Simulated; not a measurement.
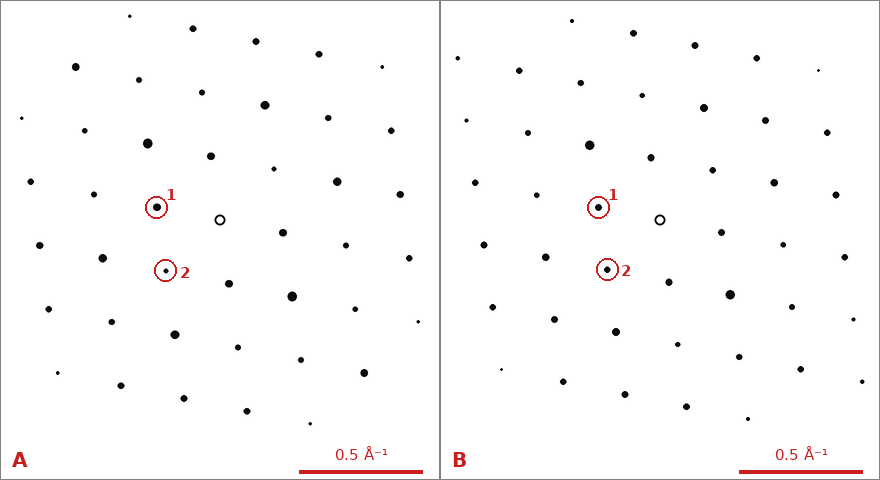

Kinematic electron diffraction patterns (200 kV, B = 0.5 Å², same scale) along [1-10] of the run's own cell, for the start and the end of one relaxation of BiPdC4 with DFT PBE, scalar-relativistic, plane waves, PAW. k mesh 10×10×10. The start is a generated model structure, and the relaxation ends in the nearest stationary point of its symmetry, not necessarily the ground state. Spot 1 is 0 0 -1 and spot 2 is 1 1 0 in both.

Start structure:

```yaml
crystal:
  lattice:
    - [0.00000, 3.28815, 3.28815]
    - [3.28815, 0.00000, 3.28815]
    - [3.28815, 3.28815, 0.00000]
  atoms:
    - { symbol: Bi, position: [0.00000, 0.00000, 0.00000] }
    - { symbol: Pd, position: [0.75000, 0.75000, 0.75000] }
    - { symbol: C, position: [0.37500, 0.87500, 0.37500] }
    - { symbol: C, position: [0.37500, 0.37500, 0.87500] }
    - { symbol: C, position: [0.37500, 0.37500, 0.37500] }
    - { symbol: C, position: [0.87500, 0.37500, 0.37500] }
```

Q: Which pattern belongs to the start structure, and which to the relaxed one?

A: A is the start: its cell gives d(1) = 3.797 Å, d(2) = 3.288 Å and an angle of 54.7°. B is the relaxed structure, with d(1) = 3.888 Å (+2.4 %), d(2) = 3.367 Å (+2.4 %) and 54.7°.

Q: Name reflections whose intensity changes strongly on relaxation.

A: 1 1 0 goes from 6.7 to 25 % of the strongest spot; 0 0 2 goes from 15 to 7.6 % of the strongest spot; 2 2 1 goes from 67 to 39 % of the strongest spot.

Q: Summarise the relaxation behind the change.

A: The volume changed by +7.4 % to 12.72 Å³ an atom; with the mean shift removed, the atoms moved by up to 0.48 Å relative to the cell; the space group stayed F-43m (No. 216); the free energy fell by 860 meV an atom. Relaxed cell: a = 4.762 Å, b = 4.762 Å, c = 4.762 Å, α = 60.00°, β = 60.00°, γ = 60.00°.

Time and hardware: a run of the PBE cell relaxation behind this (6 atoms in its input) took 2.5 min on one thread of Arm Neoverse V2, with a peak memory of 0.38 GiB. Command: `dft run input.yaml --threads 1 --pin off --max-ram 2560MiB --backend cpu --events-out ev --progress --plain --runs-dir out`. The host was shared with other jobs. The program was a development build.
